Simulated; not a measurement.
# Simulated STM of Ru(0001)-(2x1)-Li, fcc site, part 2 of 3

Aim: Tersoff-Hamann images and vacuum spectra of Ru(0001)-(2x1)-Li, fcc site.

Plane-wave DFT, PBE, built-in PAW (the session's first sound run).

So far, work function, upper face (eV): step 2 (relaxation) 2.28.

## 3. Band densities for the images

This step: plane-wave DFT, PBE, built-in PAW; Tersoff-Hamann images.

In the Tersoff-Hamann model the current follows the density of the states between the Fermi level and the bias, at the tip's place. That density is a faint tail, so the mesh is dense, empty bands are added and converged tightly, and narrow windows give the spectrum.

Input file input.yaml:

```yaml
crystal:
  lattice:
    - [5.4, 0.0, 0.0]
    - [1.35, 2.3382685902, 0.0]
    - [0.0, 0.0, 25.7342308321]
  atoms:
    - { symbol: Ru, position: [0.33333333, 0.66666667, 0.330299361] }
    - { symbol: Ru, position: [0.83333333, 0.66666667, 0.330299361] }
    - { symbol: Ru, position: [0.0, 0.0, 0.4133949085] }
    - { symbol: Ru, position: [0.5, 0.0, 0.4133949085] }
    - { symbol: Ru, position: [0.3342747399, 0.6657252601, 0.4973176037] }
    - { symbol: Ru, position: [0.8322264022, 0.6677735978, 0.4962787489] }
    - { symbol: Ru, position: [-0.0033624855, 0.0033624855, 0.5775647269] }
    - { symbol: Ru, position: [0.5025688897, -0.0025688897, 0.5794811284] }
    - { symbol: Li, position: [0.0963679774, 0.4036320226, 0.6611997527] }
kpoints:
  mp_grid: { grid: [12, 24, 1] }
hamiltonian:
  xc: pbe
scf:
  occupations: { method: fermi_dirac, width: 0.05 }
  convergence: { dr2_threshold: 1.0e-09 }
  n_extra_bands: 20
efield:
  axis: 3
  dipole_correction: true
  ramp_position: 0.97
  ramp_width: 0.06
output:
  band_densities:
    - { e_range: [-0.1, 0] }
    - { e_range: [-0.5, 0] }
    - { e_range: [-1.0, 0] }
    - { e_range: [0, 0.1] }
    - { e_range: [0, 0.5] }
    - { e_range: [0, 1.0] }
    - { e_range: [-2.0, -1.8] }
    - { e_range: [-1.8, -1.6] }
    - { e_range: [-1.6, -1.4] }
    - { e_range: [-1.4, -1.2] }
    - { e_range: [-1.2, -1.0] }
    - { e_range: [-1.0, -0.8] }
    - { e_range: [-0.8, -0.6] }
    - { e_range: [-0.6, -0.4] }
    - { e_range: [-0.4, -0.2] }
    - { e_range: [-0.2, 0.0] }
    - { e_range: [0.0, 0.2] }
    - { e_range: [0.2, 0.4] }
    - { e_range: [0.4, 0.6] }
    - { e_range: [0.6, 0.8] }
    - { e_range: [0.8, 1.0] }
    - { e_range: [1.0, 1.2] }
    - { e_range: [1.2, 1.4] }
    - { e_range: [1.4, 1.6] }
    - { e_range: [1.6, 1.8] }
    - { e_range: [1.8, 2.0] }
  band_residual_tolerance: 0.0001
  dos: { projected: true, e_range: [-5, 4] }
  write_potential: true
  write_density: true
  volumetric_format: npy
```

Command:

```bash
$ dft run input.yaml --threads 4 --pin off --max-ram 6144MiB --backend cpu --events-out ev --progress --plain --runs-dir out
```

Numbers of over 12 decimals in the logs are rounded to 6 here.

Log:

```text
[...]
Crystal: 9 atoms, lattice volume = 324.937 Å³
Basis set: ecut = 420 eV, 6337 PW (Γ)
Bands: 86, of which v1, the nominal top of the filled ones, is band 66 counted from 1 (65 counted from 0)
Symmetry: 2 space group operations
[...]
k-points: 85 of 288 (time reversal used)
[...]
SCF iter   1: F=—  HF=-47230.896358 eV  |F-HF|=—  |Δ(HF+E_count)|=         —  Δρ=1.42e-2  dr2=1.52e1  ethr=1.77e-3  p=0.255 e·Å  D=1.42e-1 V/Å  ΔV_dip=-3.65 eV  dr2_dipole=7.60e0  V_vac-E_F(+/−)=1.20/4.84 eV  ⟨swp⟩=8.1  Hψ=30782  notcnv=0  defer=214
[...]
SCF iter  13: F=-47230.628910 eV  HF=-47230.628910 eV  |F-HF|=5.09e-11  |Δ(HF+E_count)|=   1.62e-9  Δρ=2.23e-7  dr2=3.50e-10  ethr=1.00e-12  p=0.201 e·Å  D=1.12e-1 V/Å  ΔV_dip=-2.88 eV  dr2_dipole=8.89e-12  V_vac-E_F(+/−)=2.19/5.07 eV  ⟨swp⟩=19.5  Hψ=29277  notcnv=0
SCF 1 converged in 13 iterations: F = -47230.628910 eV  dr2 = 3.50e-10
[...]
NSCF: frozen V_eff on 24 k-points
efield: sawtooth ramp at fractional position 0.9700 (kept from the solve that this one continues, or follows in the run), width 0.0600; the density the first Hamiltonian is built on has a dipole p = 0.201 e·Å; the dipole correction subtracts the counter field D = 1.12e-1 V/Å, which shifts the + side's vacuum level by -2.88 eV against the − side's; the planar-averaged density in the ramp window peaks in size at 2.8e-6 e/Å³
[...]
SCF converged after 13 iterations
Free energy (F): -47230.628910 eV
[...]
Internal energy: -47230.548214 eV  (E = F + TS)
E sigma→0 (E₀):  -47230.588562 eV
Entropy (-TS):   -0.080697 eV (-8.966 meV/atom)
Fermi energy:    5.776624 eV
Dipole field:    D = 0.111723 V/Å  (p = 0.200622 e·Å, saw-weighted, corrected)
Work function:   Φ+ = 2.1932 eV   Φ− = 5.0682 eV
[...]
--- Band table (eV; the first three rows and the last of 85) ---
  k-point 0: bands = [... 62 lower, 4.9627, 5.7803, 5.9124, 5.9450, 5.9468, 6.1294, 6.6567, 6.7435, ... 16 higher]
  k-point 1: bands = [... 62 lower, 4.9438, 5.6363, 5.9050, 5.9181, 5.9306, 5.9966, 6.3525, 6.7027, ... 16 higher]
  k-point 2: bands = [... 62 lower, 4.8986, 5.3395, 5.5510, 5.7714, 5.8842, 5.9536, 6.2564, 6.3494, ... 16 higher]
  k-point 84: bands = [... 62 lower, 5.1575, 5.4656, 5.7421, 5.9495, 6.0210, 6.6489, 6.7262, 7.1680, ... 16 higher]
--- Band densities, each state counted as filled ---
  window                                       electrons  max residual (eV)  cut levels
  e_range: [-0.1, 0]                            0.777778             4.8e-6           0
  e_range: [-0.5, 0]                            4.847222             4.8e-6           0
  e_range: [-1, 0]                              8.673611             4.8e-6           0
  e_range: [0, 0.1]                             1.187500             2.2e-5           0
  e_range: [0, 0.5]                             5.284722             4.3e-5           0
  e_range: [0, 1]                              10.895833             4.6e-5           0
  e_range: [-2, -1.8]                           3.055556             3.0e-6           0
  e_range: [-1.8, -1.6]                         2.687500             2.8e-6           0
  e_range: [-1.6, -1.4]                         2.868056             3.0e-6           0
  e_range: [-1.4, -1.2]                         2.333333             3.0e-6           0
  e_range: [-1.2, -1]                           2.006944             2.9e-6           0
  e_range: [-1, -0.8]                           1.131944             2.7e-6           0
  e_range: [-0.8, -0.6]                         1.708333             2.9e-6           0
  e_range: [-0.6, -0.4]                         2.305556             3.2e-6           0
  e_range: [-0.4, -0.2]                         1.798611             3.2e-6           0
  e_range: [-0.2, 0]                            1.729167             4.8e-6           0
  e_range: [0, 0.2]                             2.312500             4.2e-5           0
  e_range: [0.2, 0.4]                           1.847222             4.3e-5           0
  e_range: [0.4, 0.6]                           1.763889             4.0e-5           0
  e_range: [0.6, 0.8]                           2.138889             4.6e-5           0
  e_range: [0.8, 1]                             2.833333             3.5e-5           0
  e_range: [1, 1.2]                             2.486111             3.1e-5           0
  e_range: [1.2, 1.4]                           3.125000             3.5e-5           0
  e_range: [1.4, 1.6]                           2.576389             2.9e-5           0
  e_range: [1.6, 1.8]                           2.006944             3.1e-5           0
  e_range: [1.8, 2]                             0.798611             2.9e-5           0
```

Elapsed: 2.4 min, on 4 threads of Arm Neoverse V1, shared host; peak memory 2.5 GiB; 9.6 min of CPU time.

Reading the cycles: dr2 is the Hartree energy of the density residual (eV), the measure of convergence; HF is the Harris–Foulkes estimate of the energy, which meets the free energy F at convergence.

Numbers from this step:

* energy at zero smearing: -47230.5886 eV
* work function, upper face: 2.193 eV
* work function, lower face: 5.068 eV
* dipole along the normal: 0.2006 e·Å
* decay constant at -0.1 V: 0.7990 Å⁻¹
* decay constant at -0.5 V: 0.8290 Å⁻¹
* decay constant at -1 V: 0.8301 Å⁻¹
* decay constant at +0.1 V: 0.6978 Å⁻¹
* decay constant at +0.5 V: 0.6363 Å⁻¹
* decay constant at +1 V: 0.6199 Å⁻¹
* step between the vacuum levels: -2.875 eV

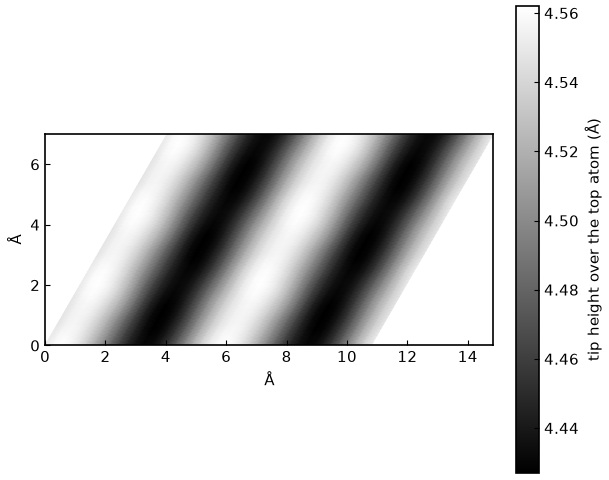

Tip height over the top atom over a1 and a2. Constant current at the density 2.011e-05 e/Å^3, sample bias +0.1 V. The cell is repeated, with its origin at the lower left corner.

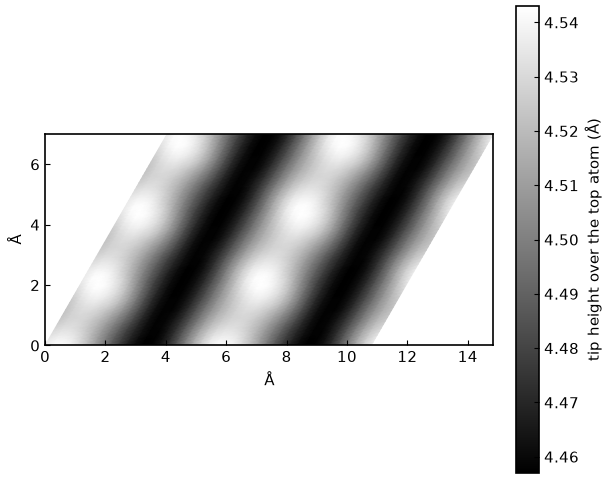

Tip height over the top atom over a1 and a2. Constant current at the density 1.074e-05 e/Å^3, sample bias -0.5 V. The cell is repeated, with its origin at the lower left corner.

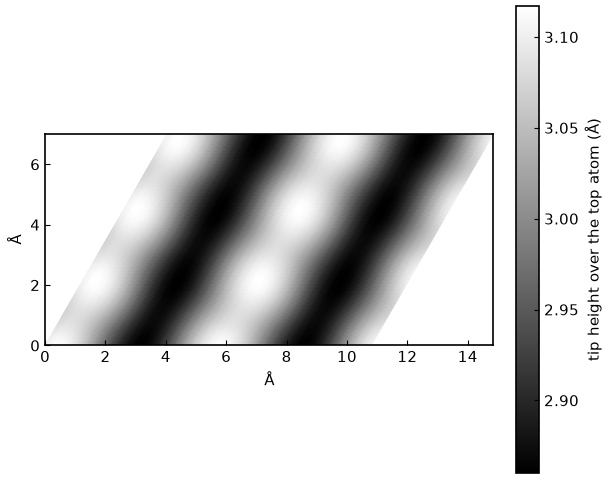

Tip height over the top atom over a1 and a2. Constant current at the density 3.062e-04 e/Å^3, sample bias -1 V. The cell is repeated, with its origin at the lower left corner.

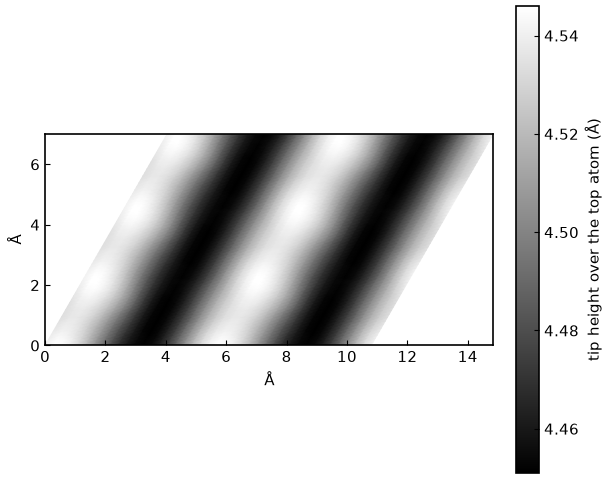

Tip height over the top atom over a1 and a2. Constant current at the density 2.590e-05 e/Å^3, sample bias -1 V. The cell is repeated, with its origin at the lower left corner.

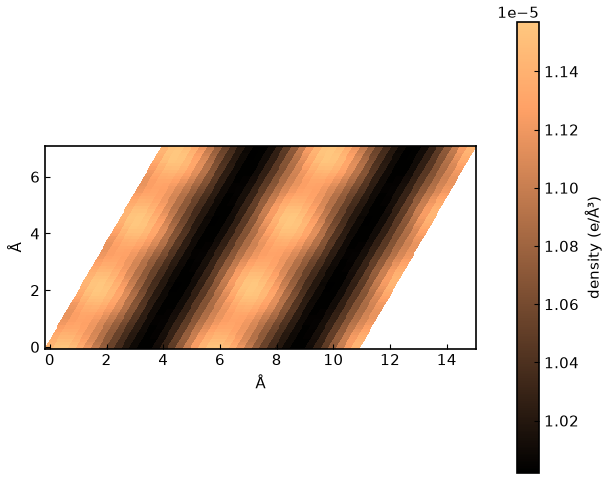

Density over a1 and a2. Constant height 4.5 Å over the top atom, sample bias -0.5 V. The cell is repeated, with its origin at the lower left corner.

The local density of states 4 A over the top atom by energy, zero at the Fermi level; values in e/(Å³ eV):

```tsv
energy (eV)	mean over the cell	over Li (atom 9)	over Ru (atom 7)
-1.90	6.8e-6	7.5e-6	7.6e-6
-1.70	1.2e-5	1.3e-5	1.3e-5
-1.50	1.4e-5	1.5e-5	1.6e-5
-1.30	2.7e-5	2.9e-5	3.0e-5
-1.10	6.1e-5	6.7e-5	6.8e-5
-0.90	1.2e-4	1.3e-4	1.3e-4
-0.70	2.5e-5	2.7e-5	3.0e-5
-0.50	7.6e-5	8.3e-5	8.6e-5
-0.30	3.4e-5	3.8e-5	4.0e-5
-0.10	4.1e-5	4.1e-5	4.1e-5
-0.05	2.4e-5	2.5e-5	2.6e-5
0.05	4.1e-4	4.5e-4	4.5e-4
0.10	5.6e-4	6.1e-4	6.1e-4
0.30	0.00131	0.00147	0.00146
0.50	0.00163	0.00184	0.00182
0.70	0.00163	0.00198	0.00197
0.90	0.00157	0.00198	0.00197
1.10	0.00167	0.00205	0.00201
1.30	0.00123	0.00151	0.00148
1.50	0.00122	0.00144	0.00145
1.70	0.00163	0.00187	0.00192
1.90	0.00234	0.00257	0.00260
```

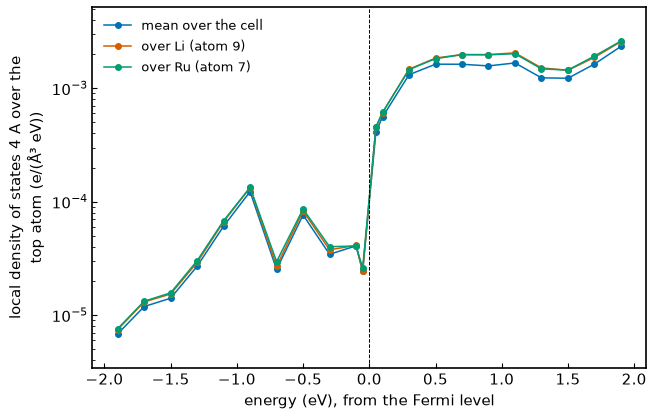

Local density of states 4 A over the top atom, plotted against energy.

States from -0.1 to 0 eV. Planar mean of the window's density against height over the top atom:

```tsv
height over the top atom (Å)	planar mean of the window's density (e/Å³)
1.50	1.6e-4
1.75	1.0e-4
2.00	6.8e-5
2.25	4.4e-5
2.50	2.9e-5
2.75	1.9e-5
3.00	1.2e-5
3.25	8.2e-6
3.50	5.4e-6
3.75	3.6e-6
4.00	2.4e-6
4.25	1.6e-6
4.50	1.1e-6
4.75	7.4e-7
5.00	5.0e-7
5.25	3.4e-7
5.50	2.3e-7
5.75	1.5e-7
6.00	1.0e-7
6.25	6.8e-8
6.50	4.6e-8
6.75	3.0e-8
7.00	2.0e-8
```

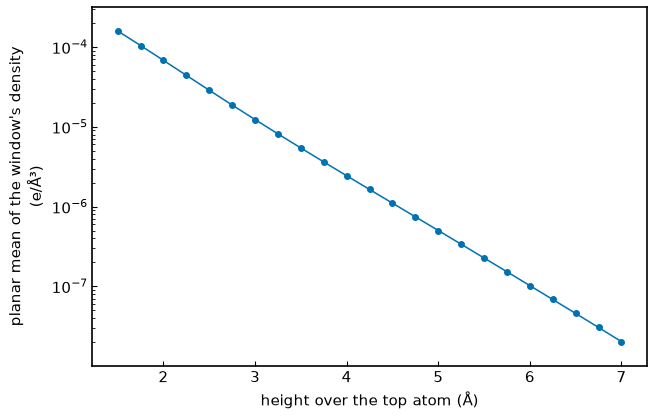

Planar mean of the window's density against height over the top atom.

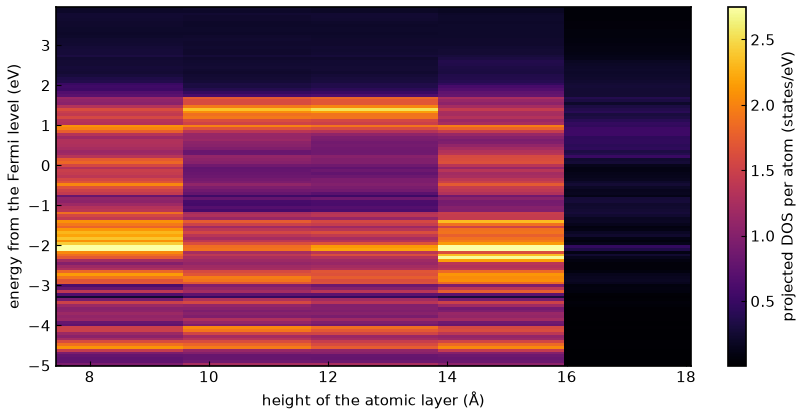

Projected DOS per atom over height of the atomic layer and energy from the Fermi level. Layers: Ru2 Ru2 Ru2 Ru2 Li from below.

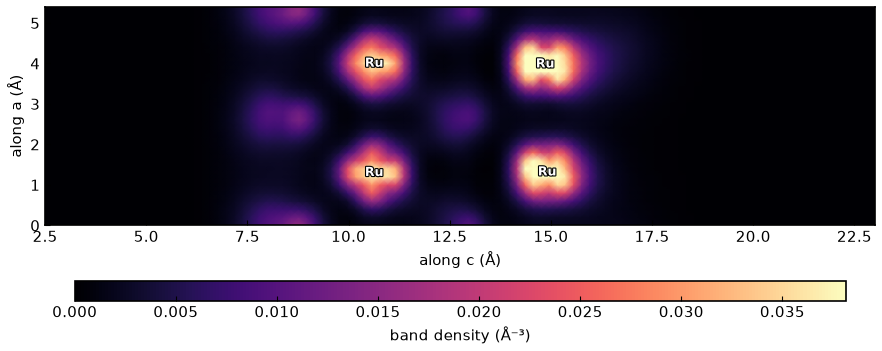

Band density in the ca plane at fractional y = 0.000, with atoms of Ru within 0.2 Å of it. The map starts off the cell's origin, so that atoms lie inside it. The far vacuum is left out of the map.

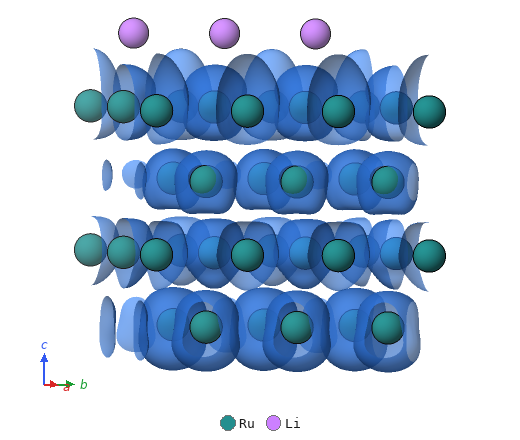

Surface of band density = 0.0055 Å⁻³, which holds about 70 % of the integral of its size. 1×3×1 cells are drawn.

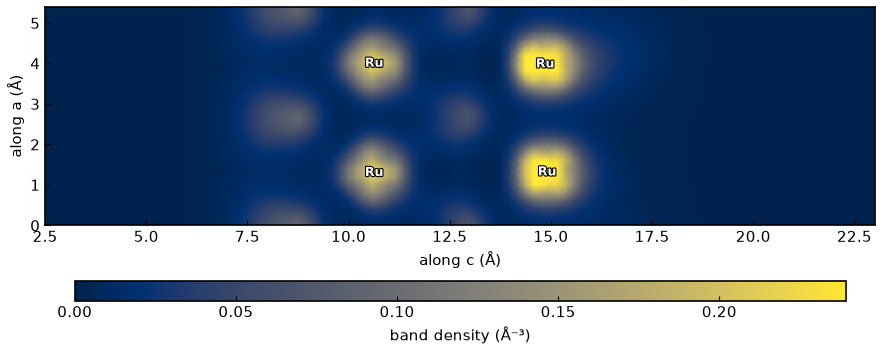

Band density in the ca plane at fractional y = 0.000, with atoms of Ru within 0.2 Å of it. The map starts off the cell's origin, so that atoms lie inside it. The far vacuum is left out of the map.

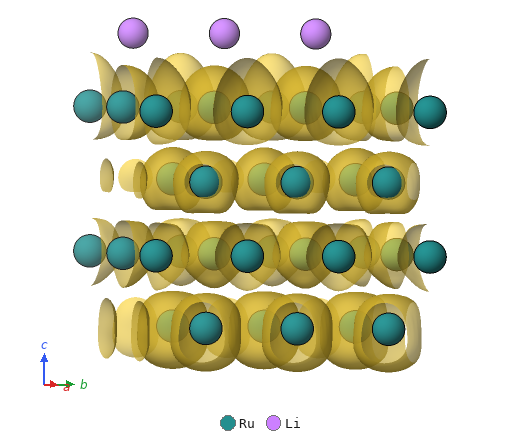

Surface of band density = 0.032 Å⁻³, which holds about 70 % of the integral of its size. 1×3×1 cells are drawn.

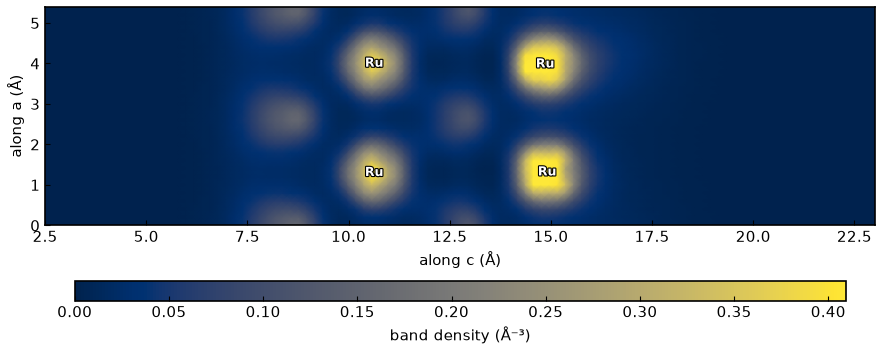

Band density in the ca plane at fractional y = 0.000, with atoms of Ru within 0.2 Å of it. The map starts off the cell's origin, so that atoms lie inside it. The far vacuum is left out of the map.

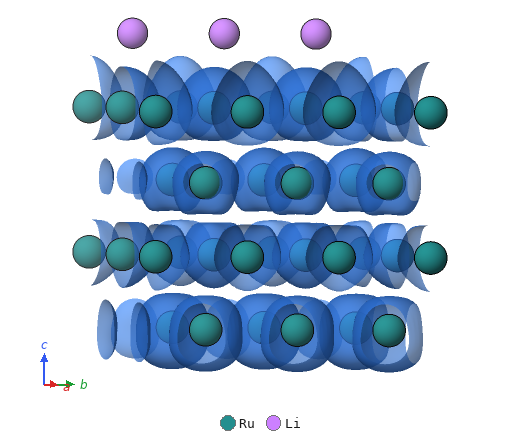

Surface of band density = 0.056 Å⁻³, which holds about 70 % of the integral of its size. 1×3×1 cells are drawn.

By hand: a state at energy E under a flat barrier decays with κ = 0.512 √(barrier in eV) Å⁻¹. For the window at +0.1 V the mean barrier is 2.19 − (+0.05) = 2.14 eV, so κ = 0.75 Å⁻¹ for states at the zone centre; the fit gives 0.70 Å⁻¹. It is smaller, as where the barrier has not reached its full height so near the surface.

Over the biases and setpoints the corrugation runs from 0.064 to 0.69 Å.

[end of part 2 of 3]

[Logs are printed without paths, hosts, clocks, repeated set-up lines and the standing remarks that a program may print on its own settings, such as how far it seeks lower states.]

[Hosts, paths, dates, database ids (printed as entryN), source tags and the programs' standing remarks are cut or masked in the printed files.]
